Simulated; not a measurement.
## La on Ir(110): change of the work function

Wanted: Δφ(θ) for La/Ir(110), starting from the longbridge site.

Method: plane-wave DFT, PBE, built-in PAW.

## (1) The structure

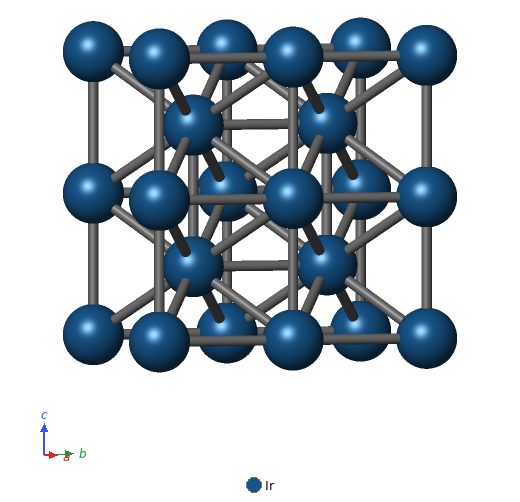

The starting structure, seen from the side, with the c axis up (iridium blue). 1×2×1 cells are drawn. Some periodic images of atoms are drawn too.

The cell holds 5 atoms: 5 Ir. Its edges and angles: a = 3.840 Å, b = 2.715 Å, c = 23.431 Å, α = 90.0°, β = 90.0°, γ = 90.0°. Vacuum lies along c.

## (2) The clean slab

The bare slab comes first, as the zero from which every change is counted. The two lowest layers are held at bulk places and the upper ones relax. The dipole correction removes the false field that a one-sided slab makes across the periodic vacuum, so each face gets a flat vacuum level of its own.

input.yaml reads:

```yaml
crystal:
  lattice:
    - [3.84, 0.0, 0.0]
    - [0.0, 2.7152900398, 0.0]
    - [0.0, 0.0, 23.4305800795]
  atoms:
    - { symbol: Ir, position: [0.0, 0.0, 0.3841134095] }
    - { symbol: Ir, position: [0.5, 0.5, 0.4420567047] }
    - { symbol: Ir, position: [0.0, 0.0, 0.5] }
    - { symbol: Ir, position: [0.5, 0.5, 0.5579432953] }
    - { symbol: Ir, position: [0.0, 0.0, 0.6158865905] }
kpoints:
  mp_grid: { grid: [8, 11, 1] }
hamiltonian:
  xc: pbe
scf:
  occupations: { method: fermi_dirac, width: 0.1 }
  convergence: { dr2_threshold: 1.0e-08 }
efield:
  axis: 3
  dipole_correction: true
  ramp_position: 0.97
  ramp_width: 0.06
relax:
  f_tol: 0.02
  max_steps: 60
  constraints: [{ sites: [0, 1] }]
output:
  write_potential: true
  write_density: true
  volumetric_format: npy
```

Started as:

```sh
dft run input.yaml --threads 4 --pin off --max-ram 12288MiB --backend cpu --events-out ev --progress --plain --runs-dir out
```

Numbers of over 12 decimals in the logs are rounded to 6 here.

Output:

```text
Engine: dft, x86_64-unknown-linux-gnu
Pseudopotentials: kind: paw
Pseudopotential: Ir, paw, valence charge 17, recommended cutoff 420 eV (normal), Ir.paw
Functional definition: PBE
  parameter kappa = 0.804
  parameter beta = 0.066725
  exchange = pbe_x(kappa = kappa, mu = beta*pi^2/3)
  correlation = pbe_c(beta = beta)
Crystal: 5 atoms, lattice volume = 244.304 Å³
Basis set: ecut = 420 eV, 4787 PW (Γ), exchange–correlation on 54×40×320 points (8 copies of the dense FFT grid, shifted against one another)
Bands: 51, of which v1, the nominal top of the filled ones, is band 43 counted from 1 (42 counted from 0)
Symmetry: 4 space group operations
k-points: 30 of 88
Non-local potential: Ir, projectors of the file, l = 0: 3, l = 1: 2, l = 2: 2, l = 3: 1
PAW form: soft (Blöchl's): semilocal exchange-correlation on the pseudo side does not see the compensation charge
PAW one-centre angular grid: Ir, 590 points (default); XC on 64 Gauss nodes
Initial density: superposition of atomic densities (neutral atoms: chi_scale 0, normalization atom), corrected by the library's trained network
Initial wavefunctions: pseudopotential atomic-orbital guess
Functional: x = pbe(κ = 0.804, μ = 0.219515), c = pbe(β = 0.066725)
SCF iter   1: F=—  HF=-59672.668630 eV  |F-HF|=—  |Δ(HF+E_count)|=         —  Δρ=6.23e-3  dr2=1.32e-1  ethr=1.77e-3  p=0.000 e·Å  D=1.63e-13 V/Å  ΔV_dip=-0.00 eV  dr2_dipole=2.50e-10  V_vac-E_F(+/−)=4.81/4.81 eV  ⟨swp⟩=8.4  Hψ=6739  notcnv=0
efield: sawtooth ramp at fractional position 0.9700 (set: `efield.ramp_position`, or a place that a band, a saddle search or an elastic batch's reference lends), width 0.0600; the density the first Hamiltonian is built on has a dipole p = 0.000 e·Å; the dipole correction subtracts the counter field D = 1.63e-13 V/Å, which shifts the + side's vacuum level by -0.00 eV against the − side's; the planar-averaged density in the ramp window peaks in size at 7.9e-6 e/Å³
preconditioner: auto → LDOS  [metal: Δε(μ)=0.008 eV  Ē_g=5.656 eV  σ=0.100 eV  W_gap=0.02  n_scr=38 (ndim 8)  ℏωp=15.9 eV  f_vac=0.627  D(μ)=7.61/eV (n_scr^D=48)  β→1.0]
SCF iter   2: F=—  HF=-59672.669047 eV  |F-HF|=—  |Δ(HF+E_count)|=   4.16e-4  Δρ=2.79e-3  dr2=1.51e-2  ethr=1.55e-4  p=-0.000 e·Å  D=-5.94e-6 V/Å  ΔV_dip=0.00 eV  dr2_dipole=2.13e-9  V_vac-E_F(+/−)=4.94/4.94 eV  ⟨swp⟩=2.4  Hψ=2754  notcnv=0  defer=2
SCF iter   3: F=—  HF=-59672.667127 eV  |F-HF|=—  |Δ(HF+E_count)|=   1.92e-3  Δρ=1.04e-3  dr2=4.11e-3  ethr=1.78e-5  p=-0.000 e·Å  D=-3.17e-7 V/Å  ΔV_dip=0.00 eV  dr2_dipole=3.44e-11  V_vac-E_F(+/−)=4.95/4.95 eV  ⟨swp⟩=2.3  Hψ=2628  notcnv=0  defer=2
SCF iter   4: F=—  HF=-59672.666478 eV  |F-HF|=—  |Δ(HF+E_count)|=   6.49e-4  Δρ=4.32e-4  dr2=5.59e-4  ethr=4.84e-6  p=-0.000 e·Å  D=-1.55e-6 V/Å  ΔV_dip=0.00 eV  dr2_dipole=2.77e-12  V_vac-E_F(+/−)=4.98/4.98 eV  ⟨swp⟩=2.0  Hψ=2118  notcnv=0  defer=2
SCF iter   5: F=—  HF=-59672.666390 eV  |F-HF|=—  |Δ(HF+E_count)|=   8.77e-5  Δρ=1.04e-4  dr2=8.42e-5  ethr=6.58e-7  p=-0.000 e·Å  D=-7.10e-7 V/Å  ΔV_dip=0.00 eV  dr2_dipole=1.99e-10  V_vac-E_F(+/−)=4.99/4.99 eV  ⟨swp⟩=2.4  Hψ=2445  notcnv=0  defer=2
SCF iter   6: F=—  HF=-59672.666390 eV  |F-HF|=—  |Δ(HF+E_count)|=   7.45e-7  Δρ=3.26e-5  dr2=6.22e-6  ethr=9.91e-8  p=-0.000 e·Å  D=-5.90e-7 V/Å  ΔV_dip=0.00 eV  dr2_dipole=7.88e-14  V_vac-E_F(+/−)=5.00/5.00 eV  ⟨swp⟩=2.1  Hψ=2280  notcnv=0  defer=2
SCF iter   7: F=—  HF=-59672.666230 eV  |F-HF|=—  |Δ(HF+E_count)|=   1.59e-4  Δρ=1.33e-5  dr2=1.06e-6  ethr=7.32e-9  p=-0.000 e·Å  D=-1.02e-8 V/Å  ΔV_dip=0.00 eV  dr2_dipole=1.04e-11  V_vac-E_F(+/−)=5.01/5.01 eV  ⟨swp⟩=2.0  Hψ=2290  notcnv=0  defer=2
SCF iter   8: F=—  HF=-59672.666230 eV  |F-HF|=—  |Δ(HF+E_count)|=   2.01e-7  Δρ=3.83e-6  dr2=4.52e-8  ethr=1.25e-9  p=-0.000 e·Å  D=-5.08e-8 V/Å  ΔV_dip=0.00 eV  dr2_dipole=1.06e-12  V_vac-E_F(+/−)=5.01/5.01 eV  ⟨swp⟩=2.1  Hψ=2327  notcnv=0  defer=2
SCF iter   9: F=-59672.666230 eV  HF=-59672.666230 eV  |F-HF|=2.63e-8  |Δ(HF+E_count)|=   6.65e-8  Δρ=1.29e-6  dr2=8.18e-9  ethr=1.18e-11  p=0.000 e·Å  D=8.76e-9 V/Å  ΔV_dip=-0.00 eV  dr2_dipole=9.26e-14  V_vac-E_F(+/−)=5.01/5.01 eV  ⟨swp⟩=10.9  Hψ=11960  notcnv=0
SCF 1 converged in 9 iterations: F = -59672.666230 eV  dr2 = 8.18e-9
  greatest PAW one-centre occupation: 1.000 electrons in one spin orbital (limit 2), on the Ir atom at site 2 (counted from 0), in its partial waves of l = 0
relax step   1: F+E_penalty+E_count = -59672.66623036 eV  Δ(F+E_penalty+E_count) = +0.000e0 eV  max|allowed force component| = 1.443e0 eV/Å  Δτ_max = 0.0000 Å  (9 SCF iters, accepted)
Initial density: handed on by an earlier stage of this run
Initial wavefunctions: those handed on with the density
SCF iter   1: F=—  HF=-59672.824637 eV  |F-HF|=—  |Δ(HF+E_count)|=         —  Δρ=1.55e-2  dr2=3.60e0  ethr=3.10e-3  p=-0.000 e·Å  D=-4.22e-7 V/Å  ΔV_dip=0.00 eV  dr2_dipole=1.03e0  V_vac-E_F(+/−)=4.94/4.94 eV  ⟨swp⟩=4.7  Hψ=3961  notcnv=0  defer=1
efield: sawtooth ramp at fractional position 0.9700 (set: `efield.ramp_position`, or a place that a band, a saddle search or an elastic batch's reference lends), width 0.0600; the density the first Hamiltonian is built on has a dipole p = -0.000 e·Å; the dipole correction subtracts the counter field D = -4.22e-7 V/Å, which shifts the + side's vacuum level by +0.00 eV against the − side's; the planar-averaged density in the ramp window peaks in size at 1.1e-6 e/Å³
preconditioner: auto → LDOS  [metal: Δε(μ)=0.031 eV  Ē_g=5.855 eV  σ=0.100 eV  W_gap=0.08  n_scr=38 (ndim 8)  ℏωp=15.9 eV  f_vac=0.635  D(μ)=7.49/eV (n_scr^D=48)  β→1.0]
SCF iter   2: F=—  HF=-59672.747889 eV  |F-HF|=—  |Δ(HF+E_count)|=   7.67e-2  Δρ=5.00e-3  dr2=1.17e-1  ethr=3.10e-3  p=0.018 e·Å  D=1.30e-2 V/Å  ΔV_dip=-0.30 eV  dr2_dipole=3.08e-2  V_vac-E_F(+/−)=4.64/4.94 eV  ⟨swp⟩=2.1  Hψ=1875  notcnv=0  defer=2
SCF iter   3: F=—  HF=-59672.740873 eV  |F-HF|=—  |Δ(HF+E_count)|=   7.02e-3  Δρ=1.76e-3  dr2=1.60e-2  ethr=1.37e-4  p=0.010 e·Å  D=7.35e-3 V/Å  ΔV_dip=-0.17 eV  dr2_dipole=4.73e-4  V_vac-E_F(+/−)=4.75/4.92 eV  ⟨swp⟩=2.9  Hψ=3071  notcnv=0  defer=2
SCF iter   4: F=—  HF=-59672.738858 eV  |F-HF|=—  |Δ(HF+E_count)|=   2.01e-3  Δρ=7.72e-4  dr2=4.25e-3  ethr=1.89e-5  p=0.010 e·Å  D=7.46e-3 V/Å  ΔV_dip=-0.17 eV  dr2_dipole=1.16e-4  V_vac-E_F(+/−)=4.74/4.91 eV  ⟨swp⟩=2.2  Hψ=2306  notcnv=0  defer=2
SCF iter   5: F=—  HF=-59672.738856 eV  |F-HF|=—  |Δ(HF+E_count)|=   1.88e-6  Δρ=2.68e-4  dr2=2.98e-4  ethr=5.00e-6  p=0.009 e·Å  D=6.38e-3 V/Å  ΔV_dip=-0.15 eV  dr2_dipole=3.12e-7  V_vac-E_F(+/−)=4.75/4.90 eV  ⟨swp⟩=2.0  Hψ=2283  notcnv=0  defer=2
[...]
SCF iter   6: F=—  HF=-59672.805544 eV  |F-HF|=—  |Δ(HF+E_count)|=   6.82e-6  Δρ=2.71e-5  dr2=4.34e-6  ethr=6.75e-8  p=0.000 e·Å  D=3.40e-4 V/Å  ΔV_dip=-0.01 eV  dr2_dipole=4.53e-7  V_vac-E_F(+/−)=4.88/4.89 eV  ⟨swp⟩=2.0  Hψ=2224  notcnv=0  defer=2
SCF iter   7: F=—  HF=-59672.805377 eV  |F-HF|=—  |Δ(HF+E_count)|=   1.67e-4  Δρ=9.64e-6  dr2=5.09e-7  ethr=4.01e-9  p=0.000 e·Å  D=3.29e-4 V/Å  ΔV_dip=-0.01 eV  dr2_dipole=5.99e-8  V_vac-E_F(+/−)=4.88/4.89 eV  ⟨swp⟩=2.5  Hψ=2704  notcnv=0  defer=2
SCF iter   8: F=—  HF=-59672.805378 eV  |F-HF|=—  |Δ(HF+E_count)|=   8.94e-7  Δρ=3.41e-6  dr2=4.96e-8  ethr=4.70e-10  p=0.000 e·Å  D=3.25e-4 V/Å  ΔV_dip=-0.01 eV  dr2_dipole=3.45e-11  V_vac-E_F(+/−)=4.88/4.89 eV  ⟨swp⟩=2.1  Hψ=2280  notcnv=0  defer=2
SCF iter   9: F=-59672.805378 eV  HF=-59672.805378 eV  |F-HF|=7.53e-9  |Δ(HF+E_count)|=   1.21e-7  Δρ=9.59e-7  dr2=3.54e-9  ethr=9.23e-12  p=0.000 e·Å  D=3.26e-4 V/Å  ΔV_dip=-0.01 eV  dr2_dipole=5.96e-11  V_vac-E_F(+/−)=4.88/4.89 eV  ⟨swp⟩=10.8  Hψ=11796  notcnv=0
SCF 3 converged in 9 iterations: F = -59672.805378 eV  dr2 = 3.54e-9
relax step   3: F+E_penalty+E_count = -59672.80537804 eV  Δ(F+E_penalty+E_count) = -6.669e-2 eV  max|allowed force component| = 3.506e-1 eV/Å  Δτ_max = 0.0668 Å  (9 SCF iters, accepted)
[...]
relax step   4: F+E_penalty+E_count = -59672.80949095 eV  Δ(F+E_penalty+E_count) = -4.113e-3 eV  max|allowed force component| = 6.638e-2 eV/Å  Δτ_max = 0.0167 Å  (8 SCF iters, accepted)
[...]
relax step   5: F+E_penalty+E_count = -59672.80975057 eV  Δ(F+E_penalty+E_count) = -2.596e-4 eV  max|allowed force component| = 2.910e-2 eV/Å  Δτ_max = 0.0135 Å  (7 SCF iters, accepted)
SCF iter   1: F=—  HF=-59672.810115 eV  |F-HF|=—  |Δ(HF+E_count)|=         —  Δρ=3.82e-4  dr2=1.50e-3  ethr=5.51e-6  p=-0.004 e·Å  D=-3.13e-3 V/Å  ΔV_dip=0.07 eV  dr2_dipole=4.66e-4  V_vac-E_F(+/−)=4.93/4.86 eV  ⟨swp⟩=2.4  Hψ=2964  notcnv=0  defer=2
efield: sawtooth ramp at fractional position 0.9700 (set: `efield.ramp_position`, or a place that a band, a saddle search or an elastic batch's reference lends), width 0.0600; the density the first Hamiltonian is built on has a dipole p = -0.004 e·Å; the dipole correction subtracts the counter field D = -3.13e-3 V/Å, which shifts the + side's vacuum level by +0.07 eV against the − side's; the planar-averaged density in the ramp window peaks in size at 2.6e-6 e/Å³
preconditioner: auto → LDOS  [metal: Δε(μ)=0.005 eV  Ē_g=5.755 eV  σ=0.100 eV  W_gap=0.01  n_scr=38 (ndim 8)  ℏωp=15.9 eV  f_vac=0.632  D(μ)=7.83/eV (n_scr^D=52)  β→1.0]
SCF iter   2: F=—  HF=-59672.810062 eV  |F-HF|=—  |Δ(HF+E_count)|=   5.37e-5  Δρ=1.34e-4  dr2=6.78e-5  ethr=1.76e-6  p=-0.004 e·Å  D=-2.96e-3 V/Å  ΔV_dip=0.07 eV  dr2_dipole=3.30e-6  V_vac-E_F(+/−)=4.93/4.86 eV  ⟨swp⟩=2.0  Hψ=2196  notcnv=0  defer=2
SCF iter   3: F=—  HF=-59672.810065 eV  |F-HF|=—  |Δ(HF+E_count)|=   3.34e-6  Δρ=9.05e-5  dr2=5.16e-5  ethr=7.98e-8  p=-0.004 e·Å  D=-3.04e-3 V/Å  ΔV_dip=0.07 eV  dr2_dipole=4.00e-7  V_vac-E_F(+/−)=4.93/4.86 eV  ⟨swp⟩=3.0  Hψ=3308  notcnv=0  defer=2
SCF iter   4: F=—  HF=-59672.810055 eV  |F-HF|=—  |Δ(HF+E_count)|=   9.51e-6  Δρ=2.13e-5  dr2=2.11e-6  ethr=6.07e-8  p=-0.004 e·Å  D=-3.01e-3 V/Å  ΔV_dip=0.07 eV  dr2_dipole=7.64e-8  V_vac-E_F(+/−)=4.93/4.86 eV  ⟨swp⟩=2.2  Hψ=2291  notcnv=0  defer=2
SCF iter   5: F=—  HF=-59672.809891 eV  |F-HF|=—  |Δ(HF+E_count)|=   1.64e-4  Δρ=8.19e-6  dr2=3.85e-7  ethr=2.48e-9  p=-0.004 e·Å  D=-3.03e-3 V/Å  ΔV_dip=0.07 eV  dr2_dipole=2.81e-9  V_vac-E_F(+/−)=4.93/4.86 eV  ⟨swp⟩=2.6  Hψ=2520  notcnv=0  defer=2
SCF iter   6: F=—  HF=-59672.809892 eV  |F-HF|=—  |Δ(HF+E_count)|=   4.24e-7  Δρ=2.52e-6  dr2=3.35e-8  ethr=4.53e-10  p=-0.004 e·Å  D=-3.04e-3 V/Å  ΔV_dip=0.07 eV  dr2_dipole=3.34e-10  V_vac-E_F(+/−)=4.93/4.86 eV  ⟨swp⟩=2.4  Hψ=2178  notcnv=0  defer=2
SCF iter   7: F=-59672.809892 eV  HF=-59672.809892 eV  |F-HF|=2.70e-8  |Δ(HF+E_count)|=   4.54e-8  Δρ=7.54e-7  dr2=1.89e-9  ethr=1.18e-11  p=-0.004 e·Å  D=-3.04e-3 V/Å  ΔV_dip=0.07 eV  dr2_dipole=4.22e-10  V_vac-E_F(+/−)=4.93/4.86 eV  ⟨swp⟩=10.6  Hψ=11252  notcnv=0
SCF 6 converged in 7 iterations: F = -59672.809892 eV  dr2 = 1.89e-9
relax step   6: F+E_penalty+E_count = -59672.80989162 eV  Δ(F+E_penalty+E_count) = -1.410e-4 eV  max|allowed force component| = 1.077e-3 eV/Å  Δτ_max = 0.0061 Å  (7 SCF iters, accepted)
NSCF: frozen V_eff on 30 k-points
the band table was solved once a step of the walk had ended and its energy, with any forces and stress, was formed, with the checks that follow a solve (7541 applications of the Hamiltonian). They found nothing against the state; the energy, forces and stress were not computed again (output.eigenvalues in the input reference)
WARN: The output density's exchange-correlation potential varies sharply where the density is thin. Do not read a vacuum level from v_tot or v_xc, or from such a field of the output density. On a cell that repeats whose density bears no net charge and no dipole along the vacuum's axis use v_es (v_loc + v_h of the components); under efield.dipole_correction with no amplitude use v_es + v_field, which holds any externa [...]
SCF converged after 7 iterations
Free energy (F): -59672.809892 eV
Harris-Foulkes:  -59672.809892 eV  (|F-HF|=2.70e-8)
Internal energy: -59672.559093 eV  (E = F + TS)
E sigma→0 (E₀):  -59672.684492 eV
Entropy (-TS):   -0.250799 eV (-50.160 meV/atom)
Fermi energy:    3.959249 eV
Dipole field:    D = -0.003065 V/Å  (p = -0.004138 e·Å, saw-weighted, corrected)
Work function:   Φ+ = 4.9282 eV   Φ− = 4.8564 eV
Levels:          The Fermi level and band energies are counted from a zero that moves with the ramp; work functions are not
--- Per-component energies (eV) ---
  E_band       = -2228.675768
  E_kinetic    = 3107.498997
  E_local      = -130528.762965  (includes V_loc(G=0)·N_el)
  E_nonlocal   = 366.505838
  E_hartree    = 63739.315234
  E_xc         = -1333.864604
  E_vxc        = -1492.176235  (∫ρ·V_xc dr)
  E_paw        = -46117.642610  (= ΣΔE_a)
  E_vpaw       = -1160.370398  (= ΣTr[D̂ρ^β])
  E_aug_tail   = 0.000301  (compensation charges beyond the density's cutoff)
  E_efield     = 0.000006  (sawtooth field / dipole correction)
  E_vefield    = -0.004719  (∫n·V_field dr)
  E_ewald      = 51094.390711
  E_smearing   = -0.250799  (= −TS)
  E_closure    = 0.000000  (closes the sum)
  Σ components = -59672.809892   (vs F -59672.809892, Δ=0.00e0)
--- Forces (eV/Å), atoms counted from 1 ---
  atom   1  Ir     0.00000000     0.00000000     1.20513870
  atom   2  Ir     0.00000000     0.00000000    -1.20412829
  atom   3  Ir     0.00000000     0.00000000    -0.00034092
  atom   4  Ir     0.00000000     0.00000000     0.00039342
  atom   5  Ir     0.00000000     0.00000000    -0.00107742
  max |Σ_I F_I| component: 1.45e-5 eV/Å
--- Band table (eV; the first three rows and the last of 30) ---
  k-point 0: bands = [... 39 lower, 2.9319, 2.9586, 3.2368, 3.4753, 4.0196, 4.0280, 4.5619, 4.8332, ... 4 higher]
  k-point 1: bands = [... 39 lower, 2.7962, 3.2689, 3.4125, 3.5083, 3.8089, 4.1447, 4.3779, 4.7839, ... 4 higher]
  k-point 2: bands = [... 39 lower, 3.2498, 3.3222, 3.4011, 3.5763, 3.7404, 4.1533, 4.5178, 4.5785, ... 4 higher]
  k-point 29: bands = [... 39 lower, 3.5833, 4.4933, 4.5610, 4.6388, 4.8471, 4.9526, 5.3506, 5.6180, ... 4 higher]
--- Relaxed structure (6 steps of the walk, 6 accepted, 0 SCFs on fresh bases) ---
  F+E_penalty+E_count = -59672.80989162 eV   max|allowed force component| = 1.077e-3 eV/Å
  atoms:
    - { symbol: Ir, position: [0.0, 0.0, 0.384113] }
    - { symbol: Ir, position: [0.5, 0.5, 0.4420567047] }
    - { symbol: Ir, position: [0.0, 0.0, 0.497558] }
    - { symbol: Ir, position: [0.5, 0.5, 0.561759] }
    - { symbol: Ir, position: [0.0, 0.0, 0.610636] }
```

Run time: 62 s. Hardware: 4 threads of Intel Xeon Platinum 8175M at 2.50GHz (Skylake/Cascade Lake), shared host; peak memory 0.77 GiB.

The steps of the relaxation:

```
step  energy less that of the first step (eV)  largest force component (eV/Å)
   1                                   0.0000                          1.4429
   2                                  -0.0725                          1.3983
   3                                  -0.1391                          0.3506
   4                                  -0.1433                          0.0664
   5                                  -0.1435                          0.0291
   6                                  -0.1437                          0.0011
```

The run keeps the 4 symmetry operations that it works with, so distortions that break them were not tested.

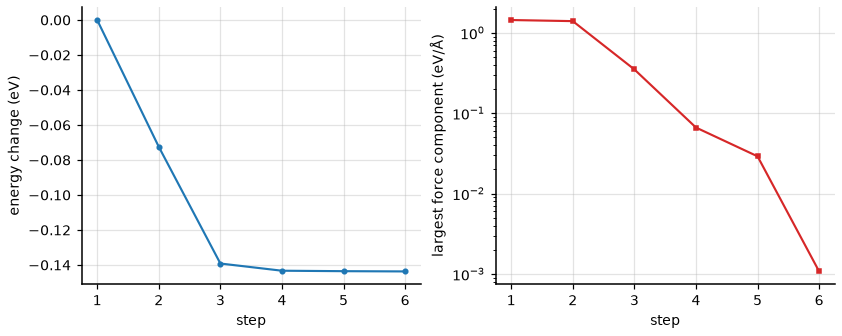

Energy and largest force along the relaxation.

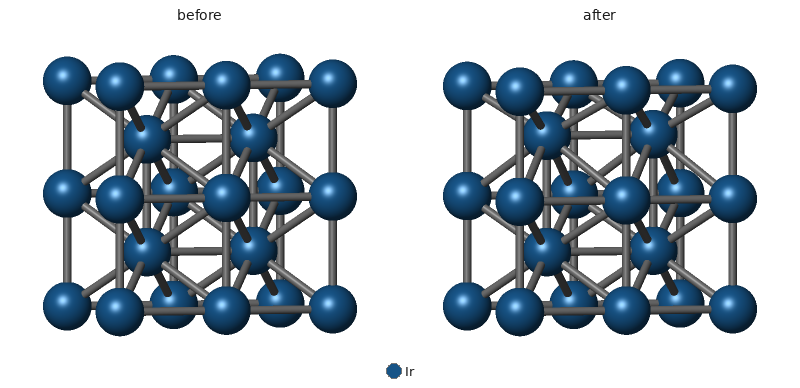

The structure before and after the relaxation, drawn at the same scale.

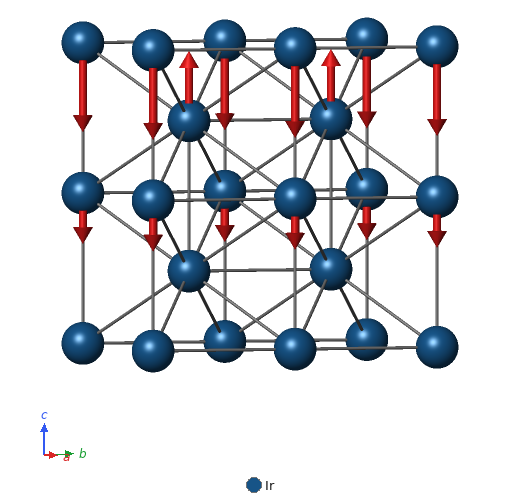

Displacements in the relaxation, exaggerated; the longest in the cell stands for 0.12 Å. 1×2×1 cells are drawn. Some periodic images of atoms are drawn too.

The atoms that moved most (Å):

| atom | dx | dy | dz | length |
| --- | --- | --- | --- | --- |
| Ir5 | 0.000 | 0.000 | -0.123 | 0.123 |
| Ir4 | 0.000 | 0.000 | 0.089 | 0.089 |
| Ir3 | 0.000 | 0.000 | -0.057 | 0.057 |

Final coordinates:

```xyz
5
Lattice="3.8400 0.0000 0.0000 0.0000 2.7153 0.0000 0.0000 0.0000 23.4306" Properties=species:S:1:pos:R:3
Ir    0.0000    0.0000    9.0000
Ir    1.9200    1.3576   10.3576
Ir    0.0000    0.0000   11.6581
Ir    1.9200    1.3576   13.1624
Ir    0.0000    0.0000   14.3076
```

Numbers from this step:

```yaml
energy_at_zero_smearing: -59672.6845 eV
work_function_upper_face: 4.928 eV
work_function_lower_face: 4.856 eV
dipole_along_the_normal: -0.004138 e·Å
step_between_the_vacuum_levels: 0.07181 eV
```

Running mean over 1.358 Å of the planar mean; the ramp of the sawtooth is left out. The electron's electrostatic potential energy less the Fermi level by z:

```
z (Å)  electron's electrostatic potential energy less the Fermi level (eV)
    4                                                                 4.86
    6                                                                 4.83
    8                                                               -0.418
   10                                                                -13.3
   12                                                                -12.2
   14                                                                -14.9
   16                                                                 4.07
   18                                                                 4.92
   20                                                                 4.93
```

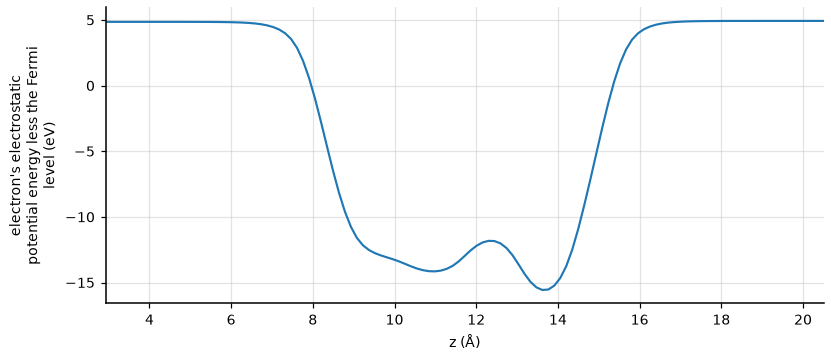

Electron's electrostatic potential energy less the Fermi level against z.

The relaxation took 6 steps and lowered the energy by 0.14 eV; the largest force on the free atoms ends at 0.0011 eV/Å.

The work function of the upper face is 4.93 eV.

(Continued in part 2 of 5.)

[Logs are printed without paths, hosts, clocks, repeated set-up lines and the standing remarks that a program may print on its own settings, such as how far it seeks lower states.]

[Hosts, paths, dates, database ids (printed as entryN), source tags and the programs' standing remarks are cut or masked in the printed files.]

[Maps of the electrostatic potential energy from the program leave out the sawtooth potential of an applied field or a dipole correction, so their vacuum need not be flat; planar profiles and work functions include it.]
